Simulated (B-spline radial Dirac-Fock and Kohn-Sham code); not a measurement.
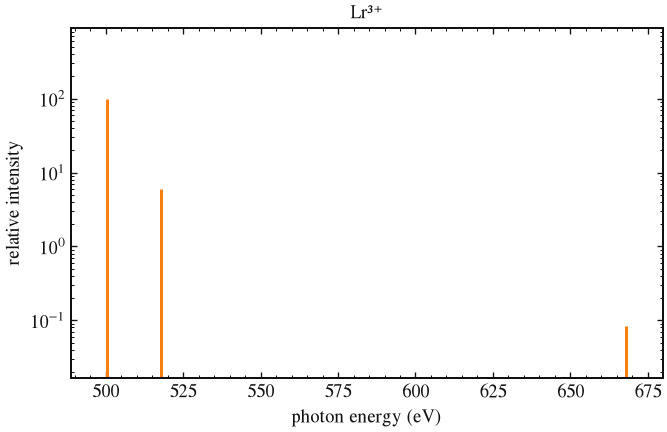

X-ray emission lines that fill an N6 (4f5/2) hole, as sticks, on a logarithmic intensity axis. System: Lr³⁺ ([Rn] 5f14). Method: independent-particle rates on relativistic LDA orbitals of the hole state (multipoles to L = 3), energies from Dirac–Fock ΔSCF (computed with a B-spline radial atomic code).

Describe what the figure shows.

The strongest line is N6-O4 at 500.5 eV with 94.3 % of the photons, then N6-O5 at 517.9 eV (5.6 %), N6-O6 at 668.0 eV (0.079 %). The hole has a width of 1.05 eV and a fluorescence yield of 3.17 × 10⁻⁴.
